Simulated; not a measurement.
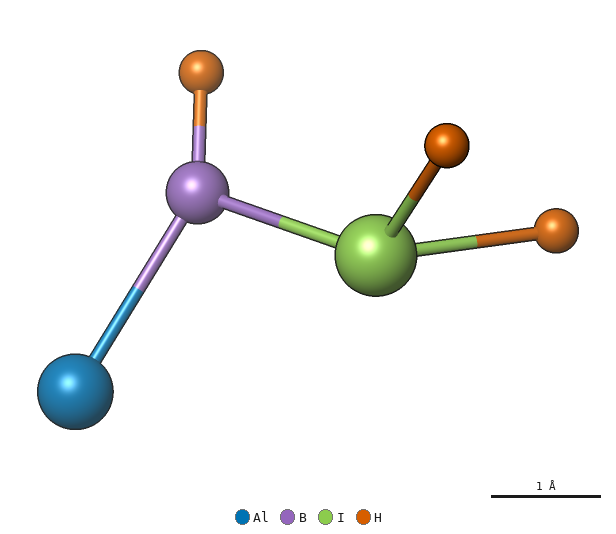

Ball-and-stick drawing of a structure.

The geometry was computed by an optimisation with PBE0-D4/def2-TZVP. No frequency run is at hand to confirm it as a minimum.

Describe the molecule.

The molecule is AlBH₃I. This geometry has Cs symmetry. Coordination: 1 B trigonal planar; 1 I trigonal pyramidal.

The parts below concern this one geometry. Atoms keep their numbers from picture to picture.

**Geometry**

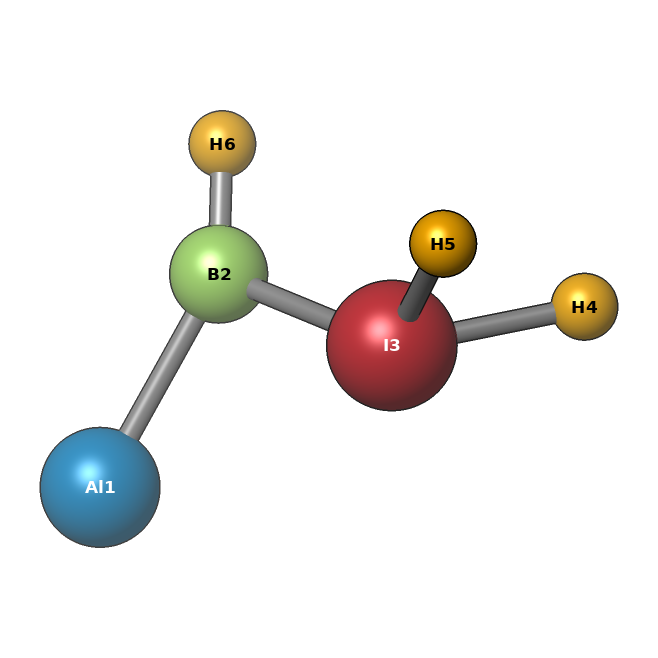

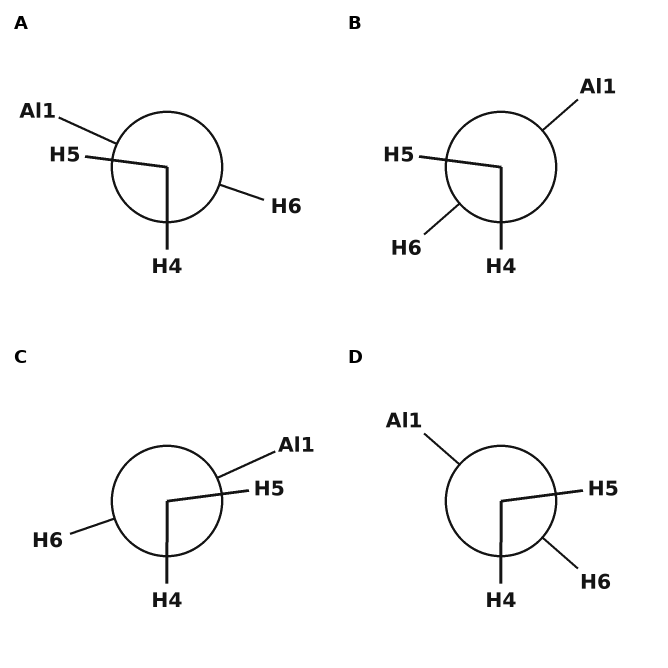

Distant atoms are faded towards the background colour. Bonds that would overlap in a projection are set slightly apart. No frequency run is at hand to confirm it as a minimum.

Which Newman projection shows the view along I3–B2, with I3 in front?

Answer. D. The torsion angle H4–I3–B2–Al1 is 131°, anticlinal.

**Electronic properties**

No frequency run is at hand to confirm it as a minimum. Properties computed with RKS PBE0-D4/def2-TZVPP, core potentials on I.

What is the HOMO energy (Kohn–Sham orbital)?

Answer. −5.37 eV.

Estimate the LUMO energy (Kohn–Sham orbital).

Answer. −2.44 eV.

**Charges**

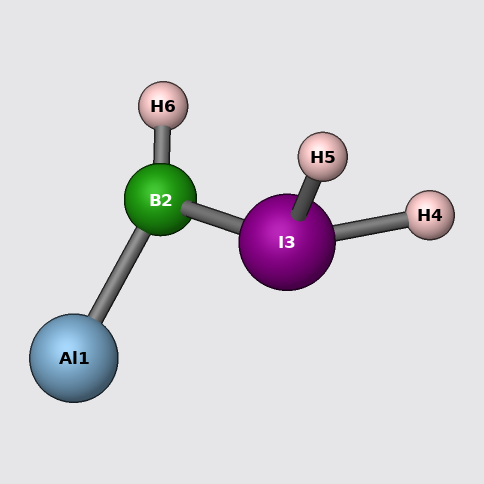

The questions are on Mulliken charges. No frequency run is at hand to confirm it as a minimum. Properties computed with RKS PBE0-D4/def2-TZVP, core potentials on I.

List the Mulliken charges.

```
atom  value (e)
 Al1       0.01
  B2      −0.34
  I3       0.27
  H4       0.01
  H5       0.01
  H6       0.05
```

**Dipole moment**

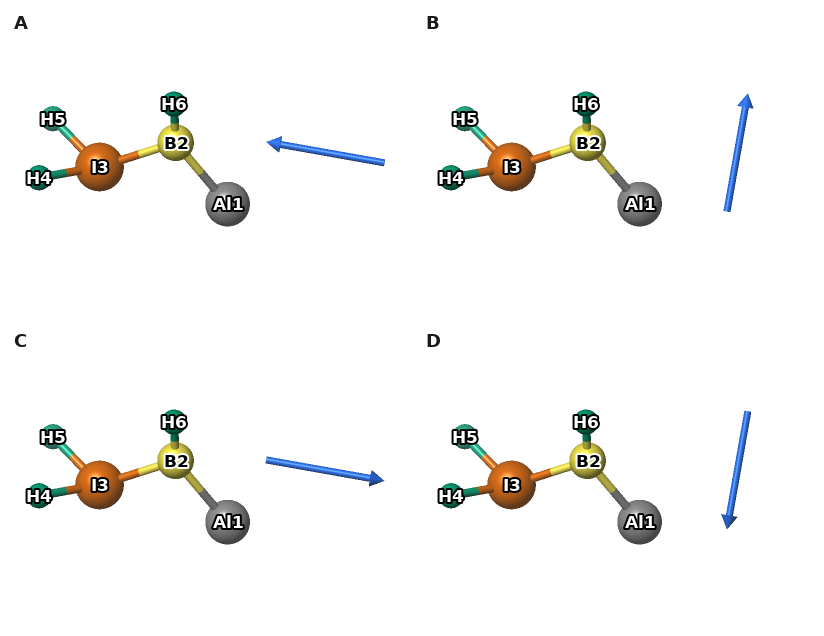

The same molecule four times, each with an arrow. No frequency run is at hand to confirm it as a minimum. Properties computed with RKS PBE0-D4/def2-TZVP, core potentials on I.

Which arrow points along the dipole moment, from the negative to the positive end?

Answer. A. The dipole moment is 2.25 D; it points from the side of Al1 to the side of H4, H5 (the outermost atoms at the two ends).

Mulliken values depend strongly on the basis set and can even reverse the polarity of a bond.

Wall times with 6 atoms in the input: PBE0-D4/def2-TZVPP, 1.6 s; PBE0-D4/def2-TZVP, 19 s. They ran on 2 threads of Intel Xeon 6975P-C. Launch command: `dft run in.yaml --threads 2 --pin off --events-out ev --progress --plain --max-ram 4352MiB`. This isn't a like-for-like benchmark. The hosts were shared with other jobs. The program was a development build.
